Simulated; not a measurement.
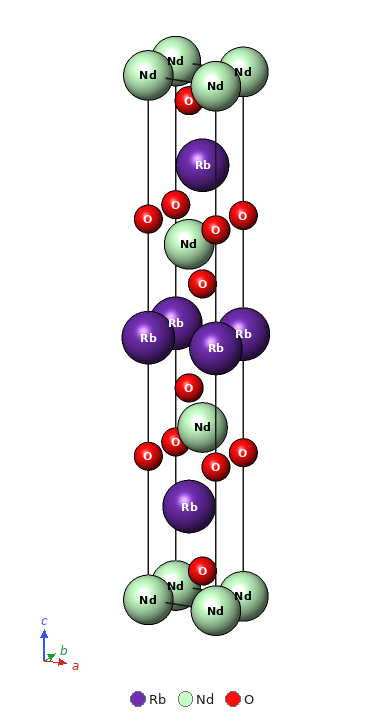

Spheres-only representation of a periodic structure, projected slightly off an axis. Atoms at the boundary of the conventional unit cell (the box) are drawn once for each face, edge or corner they touch.

Count the atoms and give the formula.

Answer. RbNdO2. The cell holds 3 Rb, 3 Nd, 6 O, counting shared atoms by their share.

Lattice type?

Answer. Rhombohedral (trigonal R) lattice; the crystal system is trigonal.

Space group?

Answer. R-3m (No. 166), with Rb on 3b, Nd on 3a and O on 6c.

The cell started as a structure type known for this compound. It was relaxed at fixed volume with DFT PBE+U, scalar-relativistic, plane waves, PAW.

The PBE+U fixed-volume relaxation behind this (4 atoms in its input) took 3.4 min (wall time) on 2 threads of Arm Neoverse V2, with a peak memory of 1.1 GiB. The host was shared, and the program was a development build.
